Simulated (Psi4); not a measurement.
**CdH2O2 (Cd(OH)2): HF/def2-TZVPP (core potential, sweep point 4)**

Aim: the energy change on altering one bond length of CdH2O2 (Cd(OH)2) at HF/def2-TZVPP (core potential, sweep point 4), from 2 runs. 

Program for the calculation: Psi4 1.11.

## 1. Starting point

CdH2O2 has 5 atoms, charge 0, and is taken as a singlet. As SMILES, `[OH][Cd][OH]`. The shape comes from GFN1-xTB, which is rough for such elements, and wasn't checked as a minimum.

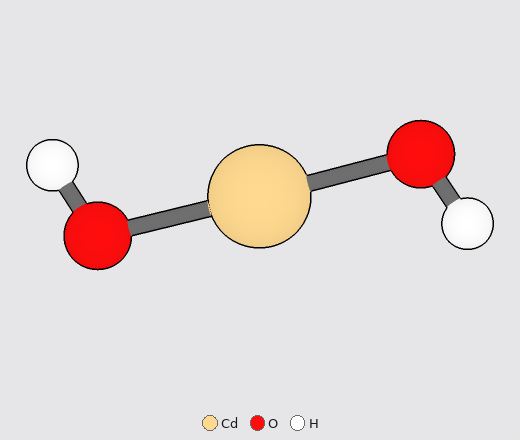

Viewed from a chosen angle; cadmium orange, oxygen red, hydrogen white.

## 2. A single-point energy at HF/def2-TZVPP (core potential, sweep point 4)

Contents of cdh2o2.py:

```python
import psi4

psi4.set_memory('1600 MB')
psi4.set_num_threads(1)
psi4.core.set_output_file('run.log', False)

mol = psi4.geometry("""
0 1
Cd     0.014030    -0.008910     0.004050
O      0.012050     0.026000     1.916220
H     -0.384340     0.844150     2.224620
O     -0.022050    -0.026980    -1.908260
H      0.380310    -0.834250    -2.236630
symmetry c1
""")

psi4.set_options({
    'basis': 'def2-TZVPP',
    'puream': True,
    'scf_type': 'pk',
})

energy_value, wavefunction = psi4.energy('scf', return_wfn=True)
print('E =', round(energy_value, 9))
for k, v in sorted(psi4.core.scalar_variables().items()):
    print(f'{k:45s} {v:18.10f}')
```

On the command line:

```console
$ python cdh2o2.py
```

run.log:

```text
=> Loading Basis Set <=

    Name: DEF2-TZVPP
    Role: ORBITAL
    Keyword: BASIS

    !!!  WARNING: ECP capability is in beta. Please check occupations closely.  !!!

         ---------------------------------------------------------
                                   SCF
                              RHF Reference
                        1 Threads,   1525 MiB Core
         ---------------------------------------------------------

  ==> Geometry <==

    Molecular point group: c1
    Full point group: C1

    Geometry (in Angstrom), charge = 0, multiplicity = 1:

       Center              X                  Y                   Z               Mass
    ------------   -----------------  -----------------  -----------------  -----------------
         CD           0.004334477484    -0.002009962780     0.000152165677   113.903365090000
         O            0.002354477484     0.032900037220     1.912322165677    15.994914619570
         H           -0.394035522516     0.851050037220     2.220722165677     1.007825032230
         O           -0.031745522516    -0.020079962780    -1.912157834323    15.994914619570
         H            0.370614477484    -0.827349962780    -2.240527834323     1.007825032230

  Running in c1 symmetry.

  Rotational constants: A =     11.07474  B =      0.13248  C =      0.13092 [cm^-1]
  Rotational constants: A = 332012.47000  B =   3971.70028  C =   3925.02110 [MHz]
  Nuclear repulsion =  117.082884707559430

  Charge       = 0
  Multiplicity = 1
  Electrons    = 38
  Nalpha       = 19
  Nbeta        = 19

  ==> Algorithm <==

  SCF Algorithm Type is PK.
  DIIS enabled.
  MOM disabled.
  Fractional occupation disabled.
  Guess Type is SAD.
  Energy threshold   = 1.00e-06
  Density threshold  = 1.00e-06
  Integral threshold = 1.00e-12

  ==> Primary Basis <==

  Basis Set: DEF2-TZVPP
    Blend: DEF2-TZVPP
    Number of shells: 50
    Number of basis functions: 146
    Number of Cartesian functions: 173
    Spherical Harmonics?: true
    Max angular momentum: 4

  Core potential: DEF2-TZVPP
    Number of shells: 4
    Number of ECP primitives: 14
    Number of ECP core electrons: 28
    Max angular momentum: 3

  ==> Integral Setup <==

  Using in-core PK algorithm.
   Calculation information:
      Number of atoms:                   5
      Number of AO shells:              50
      Number of primitives:             79
      Number of atomic orbitals:       173
      Number of basis functions:       146

      Integral cutoff                 1.00e-12
      Number of threads:                 1

  Performing in-core PK
  Using 115165092 doubles for integral storage.
  We computed 665685 shell quartets total.
  Whereas there are 813450 unique shell quartets.

  ==> DiskJK: Disk-Based J/K Matrices <==

    J tasked:                  Yes
    K tasked:                  Yes
    wK tasked:                  No
    Memory [MiB]:             1144
    Schwarz Cutoff:          1E-12

  Minimum eigenvalue in the overlap matrix is 2.5060668954E-03.
  Reciprocal condition number of the overlap matrix is 4.7664577979E-04.
    Using symmetric orthogonalization.

  ==> Pre-Iterations <==

  SCF Guess: Superposition of Atomic Densities via on-the-fly atomic UHF (no occupation information).

   -------------------------
    Irrep   Nso     Nmo
   -------------------------
     A        146     146
   -------------------------
    Total     146     146
   -------------------------

  ==> Iterations <==

                        Total Energy        Delta E     RMS |[F,P]|

   @RHF iter SAD:  -316.04700482495628   -3.16047e+02   0.00000e+00
   @RHF iter   1:  -317.50335320873955   -1.45635e+00   5.98051e-03 ADIIS/DIIS
   @RHF iter   2:  -317.63688802637500   -1.33535e-01   4.93396e-03 ADIIS/DIIS
   @RHF iter   3:  -317.81230500922823   -1.75417e-01   3.41134e-04 ADIIS/DIIS
   @RHF iter   4:  -317.81440353708246   -2.09853e-03   1.54537e-04 ADIIS/DIIS
   @RHF iter   5:  -317.81491039632482   -5.06859e-04   6.58520e-05 DIIS
   @RHF iter   6:  -317.81499896535007   -8.85690e-05   1.22256e-05 DIIS
   @RHF iter   7:  -317.81500452992225   -5.56457e-06   3.27203e-06 DIIS
   @RHF iter   8:  -317.81500492272306   -3.92801e-07   1.09506e-06 DIIS
   @RHF iter   9:  -317.81500495855323   -3.58302e-08   5.49386e-07 DIIS
  Energy and wave function converged.

  ==> Post-Iterations <==

    Orbital Energies [Eh]
    ---------------------

    Doubly Occupied:

       1A    -20.514811     2A    -20.514656     3A     -4.843793
       4A     -3.214105     5A     -3.212780     6A     -3.208756
       7A     -1.274495     8A     -1.258816     9A     -0.788073
      10A     -0.772282    11A     -0.767326    12A     -0.766820
      13A     -0.766774    14A     -0.609913    15A     -0.572549
      16A     -0.469747    17A     -0.463843    18A     -0.462505
      19A     -0.442354

    Virtual:

      20A      0.056383    21A      0.073437    22A      0.086090
      23A      0.144626    24A      0.206269    25A      0.254542
      26A      0.301107    27A      0.348373    28A      0.349360
      29A      0.549134    30A      0.587640    31A      0.594743
      32A      0.595261    33A      0.620624    34A      0.621451
      35A      0.626907    36A      0.688354    37A      0.715884
      38A      0.722124    39A      0.750719    40A      0.763291
      41A      0.790883    42A      0.863087    43A      0.932594
      44A      0.960464    45A      0.975601    46A      1.029430
      47A      1.158884    48A      1.225154    49A      1.418088
      50A      1.453619    51A      1.589557    52A      1.639960
      53A      1.732180    54A      1.905475    55A      1.931299
      56A      1.932983    57A      1.957652    58A      1.997751
      59A      2.007112    60A      2.083876    61A      2.108140
      62A      2.126710    63A      2.152291    64A      2.165449
      65A      2.184207    66A      2.215184    67A      2.259853
      68A      2.302150    69A      2.344846    70A      2.518713
      71A      2.607298    72A      2.742494    73A      2.762539
      74A      2.783756    75A      2.790420    76A      2.793245
      77A      2.916240    78A      3.014374    79A      3.039454
      80A      3.066414    81A      3.224891    82A      3.245882
      83A      3.483450    84A      3.559048    85A      3.577279
      86A      3.611680    87A      3.717797    88A      3.725603
      89A      3.777201    90A      3.863327    91A      3.925255
      92A      3.940159    93A      4.006546    94A      4.120758
      95A      4.342790    96A      4.342998    97A      4.388734
      98A      4.421661    99A      4.607701   100A      4.619603
     101A      5.216101   102A      5.236782   103A      5.506036
     104A      5.596733   105A      5.638386   106A      5.702803
     107A      5.762622   108A      5.776395   109A      5.825346
     110A      5.826169   111A      5.861852   112A      5.888525
     113A      5.901414   114A      5.934618   115A      6.085618
     116A      6.102950   117A      6.475483   118A      6.623820
     119A      6.649619   120A      6.663539   121A      6.663550
     122A      6.668296   123A      6.669050   124A      6.669376
     125A      6.673336   126A      6.727337   127A      6.934183
     128A      6.945586   129A      6.987278   130A      7.015634
     131A      7.029580   132A      7.056256   133A      7.125948
     134A      7.140987   135A      7.143202   136A      7.168938
     137A      7.488232   138A      7.493082   139A      7.721894
     140A      7.737388   141A      7.855113   142A      7.867267
     143A     36.450557   144A     44.952788   145A     45.075421
     146A    115.526543

    Final Occupation by Irrep:
              A
    DOCC [    19 ]
    NA   [    19 ]
    NB   [    19 ]

  @RHF Final Energy:  -317.81500495855323

   => Energetics <=

    Nuclear Repulsion Energy =            117.0828847075594297
    One-Electron Energy =                -739.9470160002302919
    Two-Electron Energy =                 305.0491263341176591
    Total Energy =                       -317.8150049585532315

Computation Completed

Properties will be evaluated at   0.000000,   0.000000,   0.000000 [a0]

Properties computed using the SCF density matrix

 Multipole Moments:

 ------------------------------------------------------------------------------------
     Multipole            Electronic (a.u.)      Nuclear  (a.u.)        Total (a.u.)
 ------------------------------------------------------------------------------------

 L = 1.  Multiply by 2.5417464519 to convert [e a0] to [Debye]
 Dipole X            :          0.3642496           -0.3247681            0.0394816
 Dipole Y            :         -0.1738820            0.1626325           -0.0112495
 Dipole Z            :          0.0166631           -0.0291919           -0.0125288
 Magnitude           :                                                    0.0429222

 ------------------------------------------------------------------------------------

	total time  =          6 seconds =       0.10 minutes
```

On the terminal:

```text
E = -317.815004959
CURRENT ENERGY                                   -317.8150049586
CURRENT REFERENCE ENERGY                         -317.8150049586
DD SOLVATION ENERGY                                 0.0000000000
HF KINETIC ENERGY                                 215.5945026103
HF POTENTIAL ENERGY                              -533.4095075689
HF TOTAL ENERGY                                  -317.8150049586
HF VIRIAL RATIO                                     2.4741331579
NUCLEAR REPULSION ENERGY                          117.0828847076
ONE-ELECTRON ENERGY                              -739.9470160002
PCM POLARIZATION ENERGY                             0.0000000000
PE ENERGY                                           0.0000000000
SCF ITERATION ENERGY                             -317.8150049586
SCF ITERATIONS                                      9.0000000000
SCF TOTAL ENERGY                                 -317.8150049586
TWO-ELECTRON ENERGY                               305.0491263341
```

Run time: 6.3 s. Hardware: 1 thread of Intel Xeon 6975P-C (Granite Rapids), shared host; peak memory 1.1 GiB.

(Continued in part 2 of 2.)
